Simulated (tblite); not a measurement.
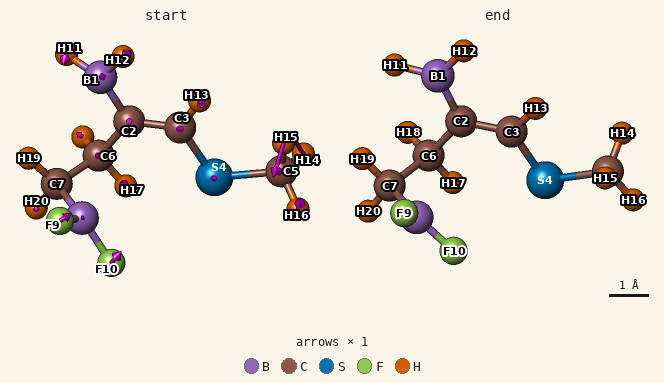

The structure of C₅H₁₀B₂F₂S before (left) and after (right) a relaxation, at one scale. The purple arrows give the displacements, at their true length.

A ball-and-stick model, seen face on.

Method: GFN2-xTB geometry optimisation, gas phase (tblite 0.8.0). 

Question: What changed between the two?

Answer: The energy falls by 30.2 kcal/mol in 107 geometry steps. The largest moves after the best rigid fit, 1.04 Å, are those of H atoms. By element the largest moves are H 1.04 Å, F 0.49 Å, C 0.23 Å, B 0.19 Å, S 0.16 Å. Among the contacts that change: B–F 1.464 → 1.317 Å, C–C 1.492 → 1.544 Å, C–S 1.786 → 1.739 Å, C–H 1.124 → 1.093 Å. Among the angles between lasting bonds that change: S–C–H 121.5° → 113.1°, C–S–C 107.9° → 99.6°, C–B–F 117.0° → 123.7°. Among other motions, groups turn about C–S by about 50°, B–C by about 20°.

Run time: the GFN2-xTB geometry optimisation behind this (20 atoms in its input) took 0.96 s on one thread of Arm Neoverse V1, with a peak memory of 0.18 GiB. The host was shared, so the time is rough.
